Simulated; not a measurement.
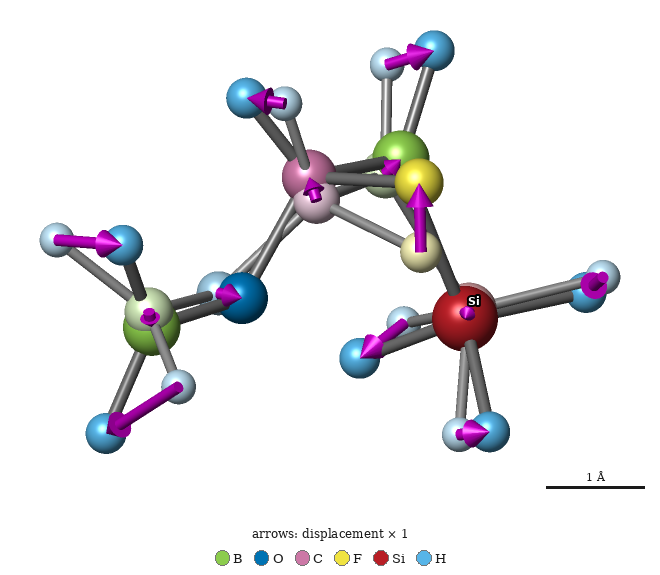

This is a relaxation of CH7B2FOSi. The starting structure is drawn faded, the final one solid; purple arrows show the displacements, at their true length. The two geometries are superimposed by the best rigid fit.

The picture is a ball-and-stick view, seen from a free direction.

The run prepares the start of a later molecular dynamics calculation, from a guessed geometry.

All numbers below come from RKS r2SCANh-D4/6-31G.

Input
```yaml
crystal:
  periodic: [false, false, false]
  atoms:
    - { symbol: B, position_ang: [-1.9352, -1.7068, 0.4755] }
    - { symbol: O, position_ang: [-1.0261, -0.7849, -0.2239] }
    - { symbol: C, position_ang: [-0.5643, 0.1718, 0.68] }
    - { symbol: F, position_ang: [0.3488, -0.4247, 1.6433] }
    - { symbol: B, position_ang: [0.3453, 1.2288, -0.1152] }
    - { symbol: Si, position_ang: [1.9227, 0.7018, -1.0883] }
    - { symbol: H, position_ang: [-1.5844, -2.6563, 0.9814] }
    - { symbol: H, position_ang: [-3.0941, -1.3697, 0.4696] }
    - { symbol: H, position_ang: [-1.3513, 0.7493, 1.2371] }
    - { symbol: H, position_ang: [0.04, 2.3785, -0.0598] }
    - { symbol: H, position_ang: [1.7456, 1.0347, -2.4845] }
    - { symbol: H, position_ang: [2.1196, -0.7599, -0.9392] }
    - { symbol: H, position_ang: [3.0539, 1.4026, -0.5613] }
basis:
  gaussian: { orbitals: "6-31G" }
hamiltonian:
  xc: r2scanh
  dispersion: d4
relax:
  f_tol: 0.02
  max_steps: 40
scf:
  lower_state_search: "off"
```

Launched with:
```bash
dft run input.yaml --threads 2 --pin off --max-ram 3072MiB --backend cpu --events-out ev --progress --plain --runs-dir out
```

Atoms of which element are displaced furthest, and by how much?

Answer. Hydrogen: up to 1.29 Å, against 0.71 Å for fluorine.

What happened in the run?

Answer. The atom that moves furthest after the best rigid fit is H7 (1.29 Å). By element the largest moves are H 1.29 Å, F 0.71 Å, O 0.29 Å, C 0.26 Å, B 0.23 Å, Si 0.14 Å. Some distances before and after: B5–Si6 1.927 → 2.019 Å, B1–O2 1.472 → 1.383 Å, Si6–H13 1.431 → 1.502 Å, Si6–H11 1.446 → 1.508 Å. Among the angles between lasting bonds that change: B5–C3–H9 107.7° → 121.5°, B1–O2–C3 109.0° → 122.6°, F4–C3–B5 104.0° → 93.5°. Among other motions, groups turn about B1–O2 by about 85°, B5–Si6 by about 35°, C3–B5 by about 35°. Over 22 accepted moves (26 points after the start) the energy falls by 27.1 kcal/mol. Largest force component: 2.6 eV/Å at the start, 0.014 eV/Å at the end. The line search rejected the trial steps at points 7, 9, 16, 23 of the run, counted from 0.

Limits of the set-up: the basis has no polarisation functions, which atoms past neon need.

The r2SCANh-D4/6-31G relaxation behind this (13 atoms in its input) took 2.4 min (wall time) on 2 threads of Arm Neoverse N1, with a peak memory of 0.2 GiB. The host was shared with other jobs. The program was a development build.
